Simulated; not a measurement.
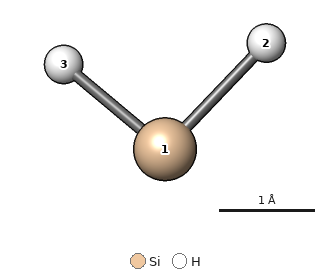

*The structure as given in the input (ball-and-stick view, seen at a tilt; atoms are numbered from 1 in the order of the input).*

Bond lengths as drawn: H–Si 1.55 Å.

Geometry relaxation, with input and output: SiH2 (charge −1)

The run: geometry relaxation of SiH2, charge −1, multiplicity 2. Method and program: PBE0/def2-SVP, UKS.

Figures and captions count atoms from 1; the log counts them from 0 in places.

Input:
```yaml
crystal:
  periodic: [false, false, false]
  atoms:
    - {symbol: Si, position_ang: [0.539700, -0.050700, -0.300900]}
    - {symbol: H, position_ang: [0.426600, 0.622300, 1.085900]}
    - {symbol: H, position_ang: [-0.667800, 0.712200, -0.891800]}
basis:
  gaussian: {orbitals: def2-SVP}
total_charge: -1
magnetization: {spin_polarized: true, initial_magnetization: 1}
hamiltonian: {xc: {name: PBE0}}
relax: {}
```

Command:
```bash
dft run in.yaml --threads 1 --pin off --max-ram 3480MiB --events-out events.jsonl --progress --plain --runs-dir runs
```

Log:
```
The last accepted step is kept in runs//last_step.txt (removed where the run ends without a failure and the disk answers)
Functional definition: PBE0
  name "PBE0"
  parameter a = 0.25
  parameter kappa = 0.804
  parameter beta = 0.06672455060314922
  exchange = (1 - a)*pbe_x(kappa = kappa, mu = beta*pi^2/3) + a*exact_x
  correlation = pbe_c(beta = beta)
282 factors; integrals over basis functions are off by at most 1.9e-4 eV
mean field evaluation 1: about -7902.5261 eV, gradient 4.2e0 eV
mean field evaluation 2: about -7902.6341 eV, gradient 1.9e0 eV
mean field evaluation 4: about -7902.6635 eV, gradient 8.0e-2 eV
mean field evaluation 8: about -7902.6629 eV, gradient 9.4e-4 eV
mean field -7902.66285366 eV, -290.4175032546 hartree, gradient 4.9e-5 eV, S^2 0.756024; 0 other end points of the search recorded, 0 dependent functions left out
the calculation of the forces begins
reference -7902.66287343 eV, -290.4175039814 hartree; 9, 8 occupied and 19, 20 virtual orbitals, 282 factors
relax step   1: F+E_penalty+E_count = -7902.66285366 eV  Δ(F+E_penalty+E_count) = +0.000e0 eV  max|allowed force component| = 3.721e-1 eV/Å  Δτ_max = 0.0000 Å  (24 SCF iters, accepted)
these checks for a lower state are left out or cut short: starts, cluster_reference, orbital_swaps, neighbouring_geometries, increment
282 factors; integrals over basis functions are off by at most 2.0e-4 eV
mean field evaluation 16: about -7902.6692 eV, gradient 9.6e-3 eV
mean field -7902.66915615 eV, -290.4177348670 hartree, gradient 1.0e-5 eV, S^2 0.756068; 0 other end points of the search recorded, 0 dependent functions left out
the calculation of the forces begins
reference -7902.66917598 eV, -290.4177355956 hartree; 9, 8 occupied and 19, 20 virtual orbitals, 282 factors
relax step   2: F+E_penalty+E_count = -7902.66915615 eV  Δ(F+E_penalty+E_count) = -6.302e-3 eV  max|allowed force component| = 1.338e-1 eV/Å  Δτ_max = 0.0480 Å  (23 SCF iters, accepted)
these checks for a lower state are left out or cut short: starts, cluster_reference, orbital_swaps, neighbouring_geometries, increment
282 factors; integrals over basis functions are off by at most 2.1e-4 eV
mean field -7902.67371515 eV, -290.4179024070 hartree, gradient 2.6e-5 eV, S^2 0.756052; 0 other end points of the search recorded, 0 dependent functions left out
the calculation of the forces begins
reference -7902.67373500 eV, -290.4179031367 hartree; 9, 8 occupied and 19, 20 virtual orbitals, 282 factors
relax step   3: F+E_penalty+E_count = -7902.67371515 eV  Δ(F+E_penalty+E_count) = -4.559e-3 eV  max|allowed force component| = 1.446e-2 eV/Å  Δτ_max = 0.0314 Å  (21 SCF iters, accepted)
these checks for a lower state are left out or cut short: starts, cluster_reference, orbital_swaps, neighbouring_geometries, increment
282 factors; integrals over basis functions are off by at most 2.0e-4 eV
mean field -7902.67374338 eV, -290.4179034444 hartree, gradient 8.5e-6 eV, S^2 0.756053; 0 other end points of the search recorded, 0 dependent functions left out
the calculation of the forces begins
reference -7902.67376323 eV, -290.4179041740 hartree; 9, 8 occupied and 19, 20 virtual orbitals, 282 factors
relax step   4: F+E_penalty+E_count = -7902.67374338 eV  Δ(F+E_penalty+E_count) = -2.823e-5 eV  max|allowed force component| = 6.157e-4 eV/Å  Δτ_max = 0.0020 Å  (19 SCF iters, accepted)
282 factors; integrals over basis functions are off by at most 2.0e-4 eV
mean field evaluation 32: about -7902.6737 eV, gradient 8.5e-6 eV
```

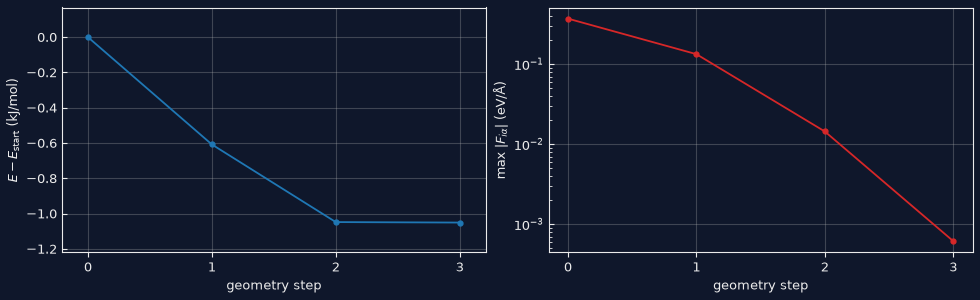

*Progress of the relaxation, step by step (the first geometry is step 0 here and step 1 in the log).*

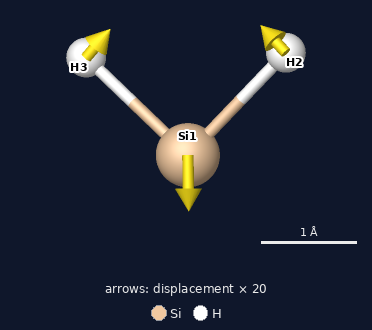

*The starting structure with the displacements as yellow arrows, magnified 20 times (ball-and-stick view, seen at a tilt). The two geometries are laid on each other by the best rigid fit.*

Over 3 geometry steps the energy falls by 1.05 kJ/mol. Largest force component: 0.37 eV/Å at the start, 0.00062 eV/Å at the end. Si1 moves most after the best rigid fit: 0.030 Å. By element the largest moves are Si 0.030 Å, H 0.021 Å. Distances before and after: Si1–H2 1.546 → 1.566 Å. Among the angles that change: H2–Si1–H3 94.1° → 91.0°. (Atoms are counted from 1 in the order of the input.)

```
mean field -7902.67374338 eV, -290.4179034444 hartree, gradient 8.5e-6 eV, S^2 0.756053; 1 other end points of the search recorded, 0 dependent functions left out
the calculation of the forces begins
reference -7902.67376323 eV, -290.4179041740 hartree; 9, 8 occupied and 19, 20 virtual orbitals, 282 factors
Total energy: -7902.67376323 eV, -290.4179041740 hartree
Atom 0 at     0.558370    -0.071016    -0.312192 Å, force     0.000062    -0.000068    -0.000038 eV/Å
Atom 1 at     0.410398     0.633033     1.079163 Å, force    -0.000361     0.000061    -0.000578 eV/Å
Atom 2 at    -0.670268     0.721783    -0.873771 Å, force     0.000299     0.000007     0.000616 eV/Å
Dipole moment:    -0.039457     0.042904     0.023784 e Å
```

Trajectory as extended XYZ (Å, eV, eV/Å), 4 frames, from step=1 to step=4:
```
3
Properties=species:S:1:pos:R:3:forces:R:3 step=1 energy=-7902.66285
Si    0.5397   -0.0507   -0.3009    0.3418  -0.3721  -0.2071
H     0.4266    0.6223    1.0859   -0.1260   0.1826   0.1853
H    -0.6678    0.7122   -0.8918   -0.2157   0.1894   0.0218
3
Properties=species:S:1:pos:R:3:forces:R:3 step=2 energy=-7902.66916
Si    0.5672   -0.0806   -0.3175   -0.0346   0.0375   0.0205
H     0.3922    0.6389    1.0569    0.0855  -0.0242   0.1133
H    -0.6609    0.7254   -0.8462   -0.0510  -0.0132  -0.1338
3
Properties=species:S:1:pos:R:3:forces:R:3 step=3 energy=-7902.67371
Si    0.5581   -0.0707   -0.3120   -0.0055   0.0060   0.0033
H     0.4115    0.6328    1.0809   -0.0043  -0.0024  -0.0145
H    -0.6711    0.7217   -0.8756    0.0099  -0.0036   0.0111
3
Properties=species:S:1:pos:R:3:forces:R:3 step=4 energy=-7902.67374
Si    0.5584   -0.0710   -0.3122    0.0001  -0.0001   0.0000
H     0.4104    0.6330    1.0792   -0.0004   0.0001  -0.0006
H    -0.6703    0.7218   -0.8738    0.0003   0.0000   0.0006
```

Summary:

| quantity | value |
| --- | --- |
| outcome | converged |
| total energy | −290.417904 hartree |
| basis functions | 28 |
| largest force | 0.001 eV/Å |
| ⟨S²⟩ | 0.756 |
| SCF solution under orbital rotations | stable |
| hardware | 1 thread of Arm Neoverse V2, 24 GiB of memory available, shared host |
| wall time | 2 s |
| peak memory | 0.087 GiB |
